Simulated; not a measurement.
**SiHO: single-point calculation**

SiHO, multiplicity 2, computed with wB97M-V/def2-TZVP, UKS.

The geometry was optimised with PBE0/def2-SVP.

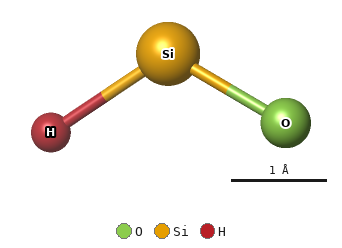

The structure (ball-and-stick view, seen at a tilt).

### Input
```yaml
crystal:
  periodic: [false, false, false]
  atoms:
    - {symbol: O, position_ang: [-0.545636, -0.491920, 0.819168]}
    - {symbol: Si, position_ang: [0.758403, -1.261304, 1.100894]}
    - {symbol: H, position_ang: [1.982633, -0.996176, 0.211539]}
basis:
  gaussian: {orbitals: def2-TZVP}
magnetization: {spin_polarized: true, initial_magnetization: 1}
hamiltonian: {xc: {name: wB97M-V}}
```

Machine: 1 thread of Intel Xeon (Granite Rapids), 32 GiB of memory available, shared host.

Launched with:
```bash
dft run job.yaml --threads 1 --pin off --max-ram 3480MiB --events-out events.jsonl --progress --plain --runs-dir runs
```

### Log
```
Functional definition: wB97M-V
  name "wB97M-V"
  parameter omega = 0.3/bohr
  parameter cx = 0.15
  parameter cx01 = 1.007
  parameter cx10 = 0.259
  parameter css00 = 0.443
  parameter css04 = -1.437
  parameter css10 = -4.535
  parameter css20 = -3.390
  parameter css43 = 4.278
  parameter cos00 = 1.000
  parameter cos10 = 1.358
  parameter cos20 = 2.924
  parameter cos21 = -8.812
  parameter cos60 = -1.390
  parameter cos61 = 9.142
  parameter b = 6.0
  parameter c = 0.01
  gx(w, u) = 1 - cx + cx01*u + cx10*w
  gss(w, u) = css00 + css04*u^4 + css10*w + css20*w^2 + css43*w^4*u^3
  gos(w, u) = cos00 + cos10*w + (cos20 + cos21*u)*w^2 + (cos60 + cos61*u)*w^6
  exchange = spin_sum(e_x_unif_sr(omega)*gx(b97_w, b97_u_x)) + cx*exact_x_sr(omega) + exact_x_lr(omega)
  correlation = spin_sum(e_c_pw_mod_same_spin*gss(b97_w, b97_u_same))
      + integral(e_c_pw_mod_opposite_spin*gos(b97_w_opposite, b97_u_opposite)) + vv10(b, c)
447 factors; their error is unknown
100 factors; integrals over basis functions are off by at most 6.8e-5 eV
mean field evaluation 1: about -9932.2221 eV, gradient 4.3e1 eV
mean field evaluation 2: about -9904.6054 eV, gradient 9.1e1 eV
mean field evaluation 4: about -9939.3719 eV, gradient 1.1e0 eV
mean field evaluation 8: about -9939.3851 eV, gradient 5.7e-2 eV
mean field evaluation 16: about -9939.4059 eV, gradient 1.0e-3 eV
mean field -9939.40590232 eV, -365.2664297389 hartree, gradient 5.9e-5 eV, S^2 0.755505; 0 other end points of the search recorded, 0 dependent functions left out
reference -9939.40593638 eV, -365.2664309905 hartree; 12, 11 occupied and 62, 63 virtual orbitals, 447 factors
Total energy: -9939.40593638 eV, -365.2664309905 hartree
```

### Results in brief

| quantity | value |
| --- | --- |
| outcome | converged |
| total energy | −365.266431 hartree |
| basis functions | 74 |
| ⟨S²⟩ | 0.756 |
| SCF solution under orbital rotations | stable |
| wall time | 2.4 s |
| peak memory | 0.2 GiB |
